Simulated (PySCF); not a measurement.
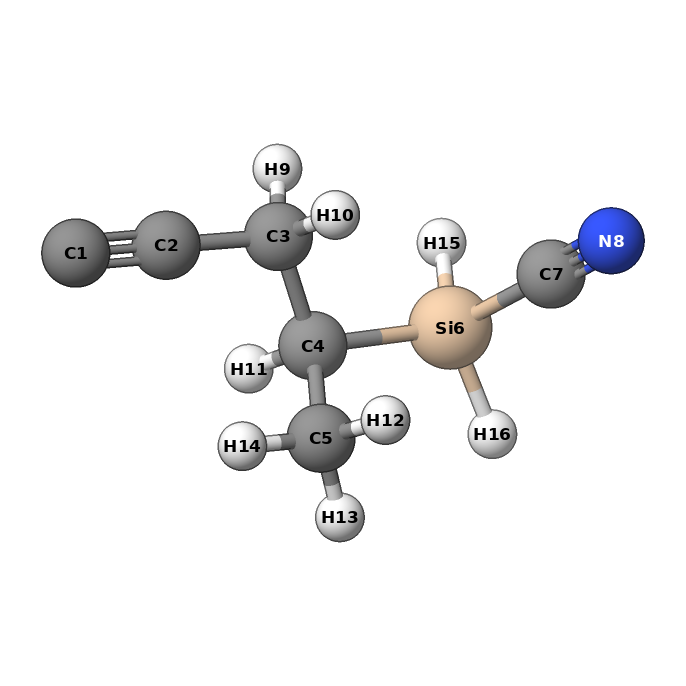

State: neutral, doublet. Computed geometry: GFN2-xTB optimisation. No frequency run is at hand to confirm it as a minimum. Method: UKS B3LYP, pcH-1 on C H N Si, non-relativistic (PySCF 2.14.0). Fermi-contact and spin-dipolar terms alone, no spin-orbit part.

### Which nucleus has the largest dipolar (anisotropic) hyperfine coupling?

13C at C1: principal values −53.8, −53.4, 107.1 MHz.

List the isotropic and dipolar parts for the nuclei with the largest dipolar parts, one of each equivalent set.

```csv
atom,isotope,a_iso (MHz),dipolar part (MHz)
C1,13C,1042.8,"−53.8, −53.4, 107.1"
C2,13C,201.4,"−25.8, −25.1, 50.9"
C3,13C,13.0,"−2.9, −2.8, 5.7"
H14,1H,0.4,"−2.1, −1.8, 3.9"
H10,1H,−14.7,"−2.1, −1.2, 3.3"
H9,1H,−11.8,"−2.1, −0.8, 2.8"
H11,1H,1.0,"−1.4, −1.1, 2.5"
H12,1H,0.0,"−0.8, −0.7, 1.5"
```

The geometry is semi-empirical. Around Si such bond lengths and angles can be off by a tenth of an ångström or more and by several degrees, and values that hang on the shape move with them.

The PySCF run behind this (16 atoms in its input) needed 1.9 min on one thread of Arm Neoverse V1, with a peak memory of 1 GiB. The host was shared with other jobs.
